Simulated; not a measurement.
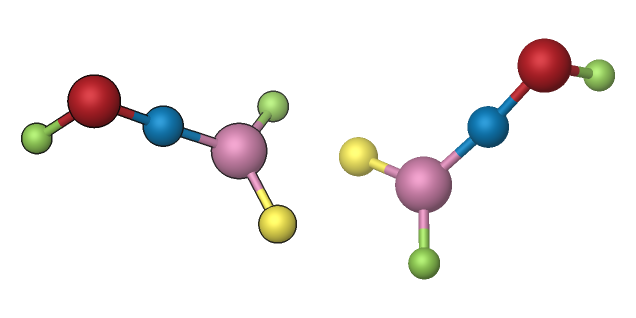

(Drawn from a calculation with the program.)

The same structure drawn twice, from different directions. Colours: oxygen blue, silicon red, aluminium pink, fluorine yellow, hydrogen green.

What is the molecular formula?

Answer. AlFH2OSi, 6 atoms: 1 aluminium, 1 fluorine, 2 hydrogen, 1 oxygen and 1 silicon.

Count the bonded pairs by element.

Answer. 1 O–Si, 1 Si–H, 1 Al–F, 1 Al–O, 1 Al–H. Sticks follow a distance rule.

How many atoms are distinct by symmetry?

Answer. 6: 1 O, 1 Si, 1 Al, 1 F, 1 H, 1 H.

Give the symmetry (Schoenflies symbol).

Answer. C1.

Cost: the PBE0-D4/def2-TZVP run behind this (6 atoms in its input) needed 40 s of wall time on 2 threads of Arm Neoverse V2. The host was shared, and the program was a development build.
